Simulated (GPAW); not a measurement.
# HfTe₂: electron bands

A single layer of HfTe₂ with a hexagonal cell, 3.6 Å from its lowest to its highest nuclei; a = 3.810 Å in the plane. These bands were taken from an LDA calculation by GPAW (a plane-wave cutoff of 450 eV). Dots are the computed points. Zero is the top of the valence band.

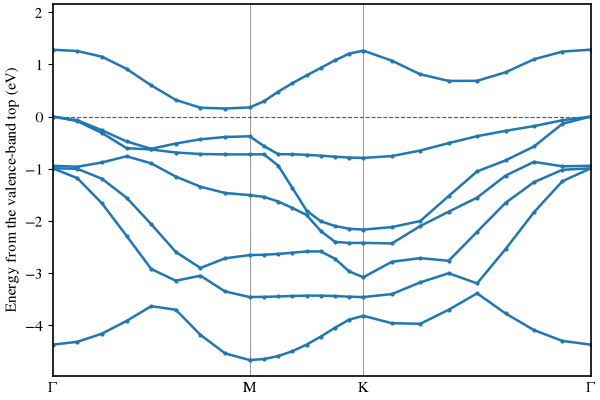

Along this path the valence-band top lies at Γ and the conduction-band bottom between M and Γ (about 12 % of the way from M). The gap between them is 0.15 eV and indirect; the smallest vertical gap is 0.55 eV, between M and Γ (about 12 % of the way from M). The uppermost set of filled bands, six in number, spans 4.7 eV on these lines. Spin–orbit coupling is left out.

Wall times in the study that this comes from, which may hold more runs than are used here (GPAW, LDA, HfTe2, 3 atoms, cutoff 450 eV), all on 4 MPI ranks of Arm Neoverse V1, shared host:

| run | k-mesh | wall time |
| --- | --- | --- |
| SCF | 9×9×1 | 7.5 s |
| bands | – | 12 s |

Each time is that of one step. Some steps read the files of earlier runs, which need not all be listed here.
